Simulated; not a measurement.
# Ni_Al in AlN: formation energy and charge states

Ni on an Al site (Ni_Al) in AlN (F4̄3m), in a supercell of 54 atoms, by r²SCAN. Formation energies are given with chemical potentials of the pure elements. For Al that is the Al-rich limit. Other conditions shift all charge states alike, by an amount that depends on the compounds of Ni too. The solid line is the lowest formation energy, dotted lines continue each charge state, and the slope is the charge.

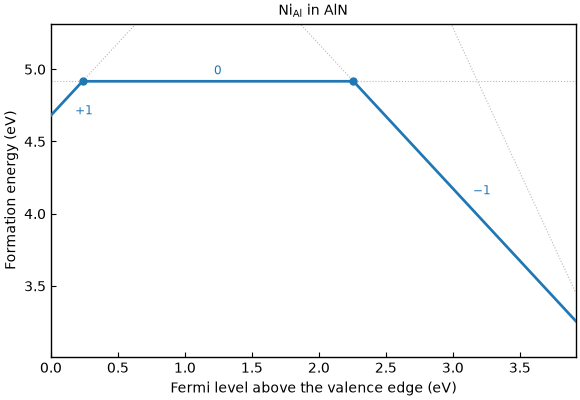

**Which charge state is the lowest with the Fermi level 0.8 eV above the valence edge, and what does the defect cost there?** 0, at 4.92 eV.

**Where is the level ε(0/−1)?** 2.26 eV above the valence edge, which is 1.66 eV below the conduction edge.

**Does it act as a donor or an acceptor when the Fermi level is in the middle of the gap?** Neither: it is neutral there.

Charge states from +1 to −2 were run. Charged states carry corrections for the periodic images and the potential's zero, of up to 0.82 eV. The gap is 3.92 eV in r²SCAN, as a rule still less than the measured one. The chemical potential of Ni is that of the pure element; where a compound with the host's elements holds it more firmly, the true limit is lower, which raises all these energies alike and leaves the levels alone. Whether AlN takes this structure at room conditions isn't tested here.

Values given without a source come from calculations.

Wall times in the study that this comes from, which may hold more runs than are used here, all on 4 threads of Arm Neoverse V2, shared host:

| run | level | formula | atoms | charge | k-mesh | cutoff | runs | wall time |
| --- | --- | --- | --- | --- | --- | --- | --- | --- |
| relaxation of atoms | r2SCAN, spin-polarised | Al26NiN27 | 54 | -2 to +1 | 1×1×1 | 500 eV | 6 | 1.8 to 4.6 min each |
| relaxation of atoms | r2SCAN | Al26NiN27 | 54 | -1 to +1 | 1×1×1 | 500 eV | 2 | 87 to 91 s each |
| relaxation of atoms and bands | r2SCAN | AlN | 2 | 0 | 3×3×3 | 500 eV | 1 | 1.8 s |
| SCF and fields at the nuclei, from a saved state | r2SCAN, spin-polarised | Al26NiN27 | 54 | -2 to +1 | 2×2×2 | 500 eV | 6 | 1.7 to 2.9 min each |
| SCF, from a saved state | r2SCAN, spin-polarised | Al26NiN27 | 54 | 0 | 2×2×2 | 500 eV | 6 | 2.5 to 3.9 min each |
| SCF, from a saved state | r2SCAN | Al26NiN27 | 54 | -1 to +1 | 2×2×2 | 500 eV | 2 | 44 to 46 s each |
| SCF and bands | r2SCAN | AlN | 2 | 0 | 6×6×6 | 500 eV | 1 | 1.4 s |
| place-levels (post-processing) | r2SCAN | Al26NiN27 | 54 | 0 | – | – | 1 | 0.73 s |

Each time is that of one step. Some steps read the files of earlier runs, which need not all be listed here.
